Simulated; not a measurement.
**K2YAs2 (element-swapped structure): how the settings move a single-point run**

Question: which choices in the input matter for K2YAs2 (element-swapped structure)?

Method: reference: DFT PBE, plane waves, PAW, scalar-relativistic, no spin polarisation.

### Step 1. The structure to begin with

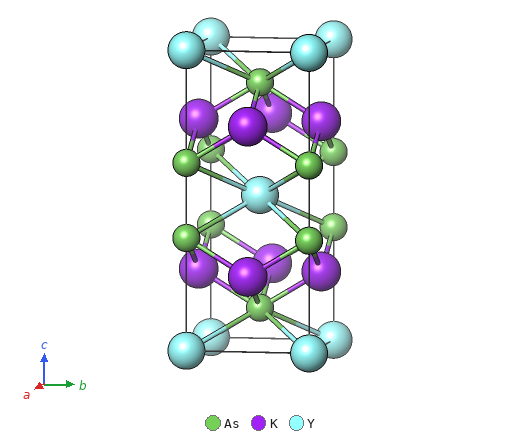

The starting structure, seen slightly off an axis (arsenic green, potassium purple, yttrium light teal). Atoms on the faces are drawn again on the opposite ones. The cell drawn here is the conventional one, which holds 2 of the cells typed in the input.

Coordinates:

```cif
data_structure
_symmetry_space_group_name_H-M 'I4/mmm'
_symmetry_Int_Tables_number 139
_cell_length_a 4.7073
_cell_length_b 4.7073
_cell_length_c 11.3834
_cell_angle_alpha 90.000
_cell_angle_beta 90.000
_cell_angle_gamma 90.000
_cell_volume 252.24
loop_
_atom_site_label
_atom_site_type_symbol
_atom_site_symmetry_multiplicity
_atom_site_Wyckoff_symbol
_atom_site_fract_x
_atom_site_fract_y
_atom_site_fract_z
_atom_site_occupancy
As1 As 4 e 0.50000 0.50000 0.87500 1
K1 K 4 d 0.50000 0.00000 0.75000 1
Y1 Y 2 a 0.00000 0.00000 0.00000 1
```

### Step 2. Baseline

Contents of input.yaml:

```yaml
crystal:
  lattice:
    - [0.0, 4.707321, 0.0]
    - [4.707321, 0.0, 0.0]
    - [2.35366, 2.35366, -5.691723]
  atoms:
    - { symbol: As, position: [0.375, 0.375, 0.25] }
    - { symbol: As, position: [0.625, 0.625, 0.75] }
    - { symbol: K, position: [0.75, 0.25, 0.5] }
    - { symbol: K, position: [0.25, 0.75, 0.5] }
    - { symbol: "Y", position: [0.0, 0.0, 0.0] }
  symmetry: { tolerance: 0.0003 }
kpoints:
  mp_grid: { grid: [4, 4, 4], shift: [0, 0, 0] }
magnetization:
  spin_polarized: false
scf:
  occupations: { method: fermi_dirac, width: 0.0326 }
hamiltonian:
  pseudopotentials: { kind: paw }
  xc: pbe
basis:
  ecutwfc: 420
output:
  forces: true
  stress: true
  eigenvalues: true
```

On the command line:

```
$ dft run input.yaml --threads 1 --pin off --max-ram 2560MiB --backend cpu --events-out ev --progress --plain --runs-dir out
```

What it wrote, cut to the lines that bear on the results:

```text
Warning: RAYON_NUM_THREADS=1 ignored (pool sized by the plan → 1); use --threads N
[...]
Pseudopotentials: kind: paw
Pseudopotential: As, paw, valence charge 15, recommended cutoff 420 eV (normal), As.paw
Pseudopotential: K, paw, valence charge 9, recommended cutoff 420 eV (normal), K.paw
Pseudopotential: Y, paw, valence charge 11, recommended cutoff 420 eV (normal), Y.paw
Functional definition: PBE
[...]
Crystal: 5 atoms, lattice volume = 126.122 Å³
Basis set: ecut = 420 eV, 2459 PW (Γ), exchange–correlation on 64×64×90 points (8 copies of the dense FFT grid, shifted against one another)
Bands: 36, of which v1, the nominal top of the filled ones, is band 30 counted from 1 (29 counted from 0)
Symmetry: 16 space group operations
Space group: I4/mmm (ITA 139), of the structure as read, at distance tolerance 1.5e-3 Å
k-points: 13 of 64
[...]
SCF iter   1: F=—  HF=-16634.135107 eV  |F-HF|=—  |Δ(HF+E_count)|=         —  Δρ=4.61e-3  dr2=4.24e-2  ethr=1.77e-3  ⟨swp⟩=7.7  Hψ=1896  notcnv=0
[...]
SCF iter   8: F=-16634.127537 eV  HF=-16634.127537 eV  |F-HF|=8.40e-9  |Δ(HF+E_count)|=   7.79e-8  Δρ=3.22e-6  dr2=2.19e-8  ethr=1.69e-10  ⟨swp⟩=7.5  Hψ=1652  notcnv=0
[...]
SCF converged after 8 iterations
Free energy (F): -16634.127537 eV
[...]
E sigma→0 (E₀):  -16634.119986 eV
Entropy (-TS):   -0.015102 eV (-3.020 meV/atom)
Fermi energy:    8.953933 eV
[...]
--- Forces (eV/Å), atoms counted from 1 ---
  atom   1  As     0.00000018     0.00000018     4.13651887
  atom   2  As    -0.00000018    -0.00000018    -4.13651887
  atom   3  K      0.00000000     0.00000000    -0.00000000
  atom   4  K     -0.00000000    -0.00000000     0.00000000
  atom   5  Y     -0.00000000     0.00000000     0.00000000
[...]
--- Stress (GPa, compression-positive) ---
        9.081526       0.000000       0.000000
        0.000000       9.081526       0.000000
        0.000000       0.000000      14.579029
  P = ⅓ Tr σ = 10.9140 GPa (109.140 kbar)
--- Band table (eV; the first three rows and the last of 13) ---
[...]
```

Wall time 4.4 s (1 thread of AMD EPYC 7R43 (Zen 3), shared host); peak memory 0.46 GiB.

### Step 3. Changing settings: mp_grid.grid [6, 6, 6]

Changes to input.yaml since step 2:

```diff
@@ -13,3 +13,3 @@
 kpoints:
-  mp_grid: { grid: [4, 4, 4], shift: [0, 0, 0] }
+  mp_grid: { grid: [6, 6, 6], shift: [0, 0, 0] }
 magnetization:
@@ -27 +27,5 @@
   eigenvalues: true
+  write_density: true
+  write_potential: true
+  elf: true
+  volumetric_format: npy
```

On the command line:

```
$ dft run input.yaml --threads 1 --pin off --max-ram 2560MiB --backend cpu --events-out ev --progress --plain --runs-dir out
```

What it wrote, cut to the lines that bear on the results:

```text
Warning: RAYON_NUM_THREADS=1 ignored (pool sized by the plan → 1); use --threads N
[...]
Pseudopotentials: kind: paw
Pseudopotential: As, paw, valence charge 15, recommended cutoff 420 eV (normal), As.paw
Pseudopotential: K, paw, valence charge 9, recommended cutoff 420 eV (normal), K.paw
Pseudopotential: Y, paw, valence charge 11, recommended cutoff 420 eV (normal), Y.paw
Functional definition: PBE
[...]
Crystal: 5 atoms, lattice volume = 126.122 Å³
Basis set: ecut = 420 eV, 2459 PW (Γ), exchange–correlation on 64×64×90 points (8 copies of the dense FFT grid, shifted against one another)
Bands: 36, of which v1, the nominal top of the filled ones, is band 30 counted from 1 (29 counted from 0)
Symmetry: 16 space group operations
Space group: I4/mmm (ITA 139), of the structure as read, at distance tolerance 1.5e-3 Å
k-points: 30 of 216
[...]
SCF iter   1: F=—  HF=-16634.136986 eV  |F-HF|=—  |Δ(HF+E_count)|=         —  Δρ=4.27e-3  dr2=3.30e-2  ethr=1.77e-3  ⟨swp⟩=7.5  Hψ=4390  notcnv=0
[...]
SCF iter   8: F=-16634.131291 eV  HF=-16634.131291 eV  |F-HF|=1.98e-8  |Δ(HF+E_count)|=   8.44e-8  Δρ=4.09e-6  dr2=4.72e-8  ethr=1.69e-10  ⟨swp⟩=11.3  Hψ=6420  notcnv=0
[...]
SCF converged after 8 iterations
Free energy (F): -16634.131291 eV
[...]
E sigma→0 (E₀):  -16634.122658 eV
Entropy (-TS):   -0.017266 eV (-3.453 meV/atom)
Fermi energy:    8.926106 eV
[...]
--- Forces (eV/Å), atoms counted from 1 ---
  atom   1  As     0.00000018     0.00000018     4.07890290
  atom   2  As    -0.00000018    -0.00000018    -4.07890290
  atom   3  K      0.00000000     0.00000000    -0.00000000
  atom   4  K     -0.00000000    -0.00000000     0.00000000
  atom   5  Y      0.00000000     0.00000000     0.00000000
[...]
--- Stress (GPa, compression-positive) ---
        9.079209       0.000000       0.000000
        0.000000       9.079209       0.000000
        0.000000       0.000000      14.256724
  P = ⅓ Tr σ = 10.8050 GPa (108.050 kbar)
--- Band table (eV; the first three rows and the last of 30) ---
[...]
```

Wall time 12 s (1 thread of AMD EPYC 7R43 (Zen 3), shared host); peak memory 0.51 GiB.

Changing the k-point mesh moves the energy by -0.8 meV/atom, and the largest force goes from 4.14 to 4.08 eV/Å. The energy is not variational in the mesh, so the sign tells nothing.

### Step 4. Variant: mp_grid.grid [6, 6, 6], occupations.method gaussian, occupations.width 0.05

Changes to input.yaml since step 2:

```diff
@@ -13,3 +13,3 @@
 kpoints:
-  mp_grid: { grid: [4, 4, 4], shift: [0, 0, 0] }
+  mp_grid: { grid: [6, 6, 6], shift: [0, 0, 0] }
 magnetization:
@@ -17,3 +17,3 @@
 scf:
-  occupations: { method: fermi_dirac, width: 0.0326 }
+  occupations: { method: gaussian, width: 0.05 }
 hamiltonian:
```

On the command line:

```
$ dft run input.yaml --threads 1 --pin off --max-ram 2560MiB --backend cpu --events-out ev --progress --plain --runs-dir out
```

What it wrote, cut to the lines that bear on the results:

```text
Warning: RAYON_NUM_THREADS=1 ignored (pool sized by the plan → 1); use --threads N
[...]
Pseudopotentials: kind: paw
Pseudopotential: As, paw, valence charge 15, recommended cutoff 420 eV (normal), As.paw
Pseudopotential: K, paw, valence charge 9, recommended cutoff 420 eV (normal), K.paw
Pseudopotential: Y, paw, valence charge 11, recommended cutoff 420 eV (normal), Y.paw
Functional definition: PBE
[...]
Crystal: 5 atoms, lattice volume = 126.122 Å³
Basis set: ecut = 420 eV, 2459 PW (Γ), exchange–correlation on 64×64×90 points (8 copies of the dense FFT grid, shifted against one another)
Bands: 36, of which v1, the nominal top of the filled ones, is band 30 counted from 1 (29 counted from 0)
Symmetry: 16 space group operations
Space group: I4/mmm (ITA 139), of the structure as read, at distance tolerance 1.5e-3 Å
k-points: 30 of 216
[...]
SCF iter   1: F=—  HF=-16634.131648 eV  |F-HF|=—  |Δ(HF+E_count)|=         —  Δρ=4.31e-3  dr2=3.36e-2  ethr=1.77e-3  ⟨swp⟩=7.4  Hψ=4356  notcnv=0
[...]
SCF iter   8: F=-16634.125694 eV  HF=-16634.125694 eV  |F-HF|=1.93e-8  |Δ(HF+E_count)|=   8.01e-8  Δρ=4.15e-6  dr2=4.91e-8  ethr=1.69e-10  ⟨swp⟩=7.9  Hψ=4001  notcnv=0
[...]
SCF converged after 8 iterations
Free energy (F): -16634.125694 eV
[...]
E sigma→0 (E₀):  -16634.122515 eV
Entropy (-TS):   -0.006359 eV (-1.272 meV/atom)
Fermi energy:    8.921407 eV
[...]
--- Forces (eV/Å), atoms counted from 1 ---
  atom   1  As     0.00000018     0.00000018     4.09068642
  atom   2  As    -0.00000018    -0.00000018    -4.09068642
  atom   3  K      0.00000000     0.00000000    -0.00000000
  atom   4  K     -0.00000000    -0.00000000     0.00000000
  atom   5  Y      0.00000000    -0.00000000     0.00000000
[...]
--- Stress (GPa, compression-positive) ---
        9.111771       0.000000       0.000000
        0.000000       9.111771       0.000000
        0.000000       0.000000      14.243853
  P = ⅓ Tr σ = 10.8225 GPa (108.225 kbar)
--- Band table (eV; the first three rows and the last of 30) ---
[...]
```

Run time: 11 s. Hardware: 1 thread of AMD EPYC 7R43 (Zen 3), shared host; peak memory 0.51 GiB.

Changing the k-point mesh and smearing moves the energy by -0.5 meV/atom (σ→0 values), and the largest force goes from 4.14 to 4.09 eV/Å. Cost: 11 s against 4.4 s.

### Step 5. Variant: chi_scale 0.3, ecutwfc 600 eV, xc_grid 4

Changes to input.yaml since step 2:

```diff
@@ -18,2 +18,3 @@
   occupations: { method: fermi_dirac, width: 0.0326 }
+  initial_density: { chi_scale: 0.3 }
 hamiltonian:
@@ -22,3 +23,4 @@
 basis:
-  ecutwfc: 420
+  ecutwfc: "600 eV"
+  xc_grid: 4
 output:
```

On the command line:

```
$ dft run input.yaml --threads 1 --pin off --max-ram 2560MiB --backend cpu --events-out ev --progress --plain --runs-dir out
```

What it wrote, cut to the lines that bear on the results:

```text
Warning: RAYON_NUM_THREADS=1 ignored (pool sized by the plan → 1); use --threads N
[...]
Pseudopotentials: kind: paw
Pseudopotential: As, paw, valence charge 15, recommended cutoff 420 eV (normal), As.paw
Pseudopotential: K, paw, valence charge 9, recommended cutoff 420 eV (normal), K.paw
Pseudopotential: Y, paw, valence charge 11, recommended cutoff 420 eV (normal), Y.paw
Functional definition: PBE
[...]
Crystal: 5 atoms, lattice volume = 126.122 Å³
Basis set: ecut = 600 eV, 4191 PW (Γ), exchange–correlation on 160×160×216 points (64 copies of the dense FFT grid, shifted against one another)
Bands: 36, of which v1, the nominal top of the filled ones, is band 30 counted from 1 (29 counted from 0)
Symmetry: 16 space group operations
Space group: I4/mmm (ITA 139), of the structure as read, at distance tolerance 1.5e-3 Å
k-points: 13 of 64
[...]
SCF iter   1: F=—  HF=-16659.844858 eV  |F-HF|=—  |Δ(HF+E_count)|=         —  Δρ=1.58e-1  dr2=9.36e1  ethr=3.10e-3  ⟨swp⟩=7.9  Hψ=1982  notcnv=0
[...]
SCF iter  10: F=-16634.129236 eV  HF=-16634.129236 eV  |F-HF|=1.03e-8  |Δ(HF+E_count)|=   2.26e-7  Δρ=6.27e-6  dr2=7.42e-8  ethr=1.69e-10  ⟨swp⟩=11.1  Hψ=2398  notcnv=0
[...]
SCF converged after 10 iterations
Free energy (F): -16634.129236 eV
[...]
E sigma→0 (E₀):  -16634.121684 eV
Entropy (-TS):   -0.015103 eV (-3.021 meV/atom)
Fermi energy:    8.953770 eV
[...]
--- Forces (eV/Å), atoms counted from 1 ---
  atom   1  As     0.00000018     0.00000018     4.13673621
  atom   2  As    -0.00000018    -0.00000018    -4.13673621
  atom   3  K      0.00000000     0.00000000    -0.00000000
  atom   4  K     -0.00000000    -0.00000000     0.00000000
  atom   5  Y      0.00000000    -0.00000000     0.00000000
[...]
--- Stress (GPa, compression-positive) ---
        9.080660       0.000000       0.000000
        0.000000       9.080660       0.000000
        0.000000       0.000000      14.577056
  P = ⅓ Tr σ = 10.9128 GPa (109.128 kbar)
--- Band table (eV; the first three rows and the last of 13) ---
[...]
```

It took 11 s on 1 thread of AMD EPYC 7R43 (Zen 3), shared host; peak memory 0.74 GiB.

Changing the start, cutoff and numerical grids hardly moves the energy: -0.3 meV/atom. Cost: 10 SCF cycles against 8, 11 s against 4.4 s.

### Step 6. All runs together

```
                                                                           run     ending        energy change  pressure (GPa)  gap (eV)  force (eV/Å)  cycles   time
                                                                     reference  converged                    0            10.9      0.00          4.14       8  4.4 s
                                                     1: mp_grid.grid [6, 6, 6]  converged        -0.8 meV/atom            10.8      0.00          4.08       8   12 s
2: mp_grid.grid [6, 6, 6], occupations.method gaussian, occupations.width 0.05  converged  -0.5 meV/atom (σ→0)            10.8      0.00          4.09       8   11 s
                                   3: chi_scale 0.3, ecutwfc 600 eV, xc_grid 4  converged        -0.3 meV/atom            10.9      0.00          4.14      10   11 s
```

Times don't compare one to one where runs were asked for different outputs or read a saved state (see the inputs); cycles may leave out searches for a lower state.

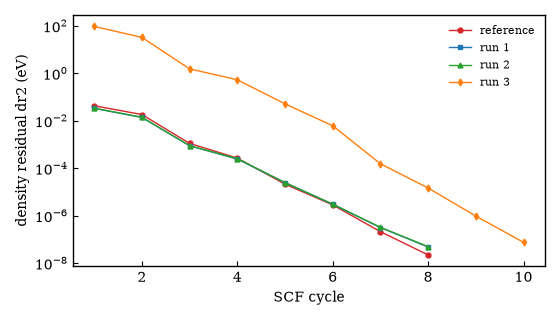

Residual by cycle in the longest SCF loop of each run; runs are numbered as in the table.

The pressure spans 10.8 to 10.9 GPa over the reference and the converged variants.

The reference has limits of its own: it is run without spin, though an odd electron count or open d shells could carry moments; the cell is far from equilibrium (11 GPa, forces up to 4.1 eV/Å), so its values aren't those of the relaxed material; the structure is made up and not relaxed.
